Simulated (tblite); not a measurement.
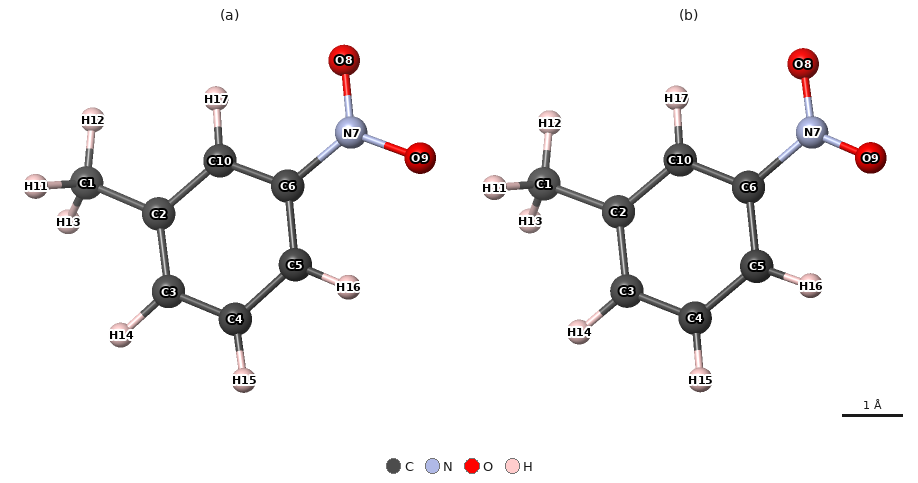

The structure of C7H7NO2 before (left) and after (right) a relaxation, at one scale.

A ball-and-stick model, seen from a free direction.

Computed with tblite 0.8.0, GFN2-xTB geometry optimisation, gas phase. 

### Summarise the run.

The atom that moves furthest after the best rigid fit is O9 (0.16 Å). Largest moves by element: O 0.16 Å, H 0.08 Å, C 0.05 Å, N 0.03 Å. Among the contacts that change: N7–O9 1.394 → 1.213 Å, N7–O8 1.268 → 1.213 Å, C1–H11 1.131 → 1.090 Å, C1–H13 1.120 → 1.088 Å. Bond angles that change, for instance: H12–C1–H13 114.4° → 108.9°, C4–C5–H16 116.4° → 121.8°, O8–N7–O9 119.9° → 124.5°. Over 31 geometry steps the energy falls by 24.0 kcal/mol.

Run time: the GFN2-xTB geometry optimisation behind this (17 atoms in its input) needed 0.17 s of wall time on one thread of AMD EPYC 9R45, with a peak memory of 0.18 GiB. The host was shared, so the time is rough.
